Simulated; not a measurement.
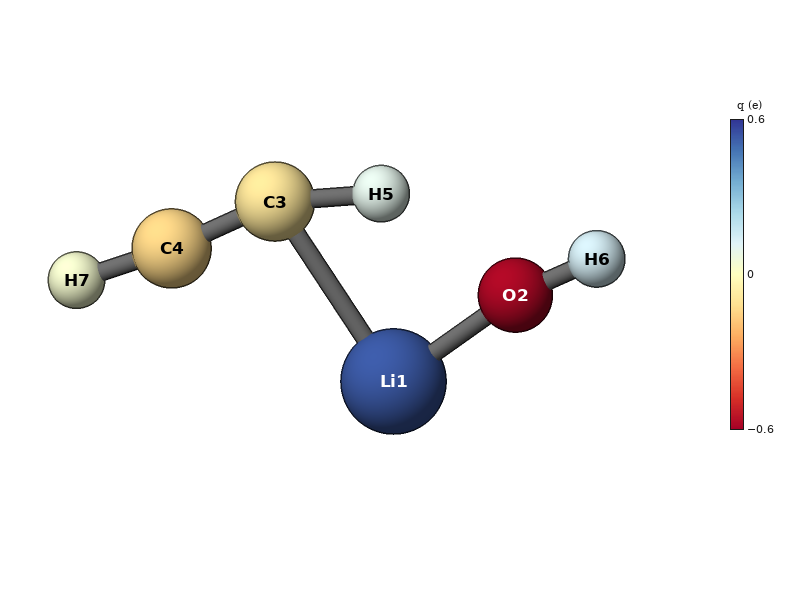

Atoms are coloured by their Mulliken charges. The computed structure is the end point of a PBE-D4/def2-SVP optimisation. No frequency run is at hand to confirm it as a minimum. Properties computed with RKS PBE-D4/def2-SVP.

**Which atom carries the highest charge (most positive or least negative)?**

Li1 (0.53 e).

**And the lowest?**

O2 (−0.58 e).

Give the Mulliken charges atom by atom.

| atom | value (e) |
| --- | --- |
| Li1 | 0.53 |
| O2 | −0.58 |
| C3 | −0.09 |
| C4 | −0.14 |
| H5 | 0.10 |
| H6 | 0.14 |
| H7 | 0.04 |

Mulliken values depend strongly on the basis set and can even reverse the polarity of a bond.

Time and hardware: the run behind this (7 atoms in its input) took 46 s of wall time on 2 threads of Arm Neoverse V2. The host was shared, and the program was a development build.
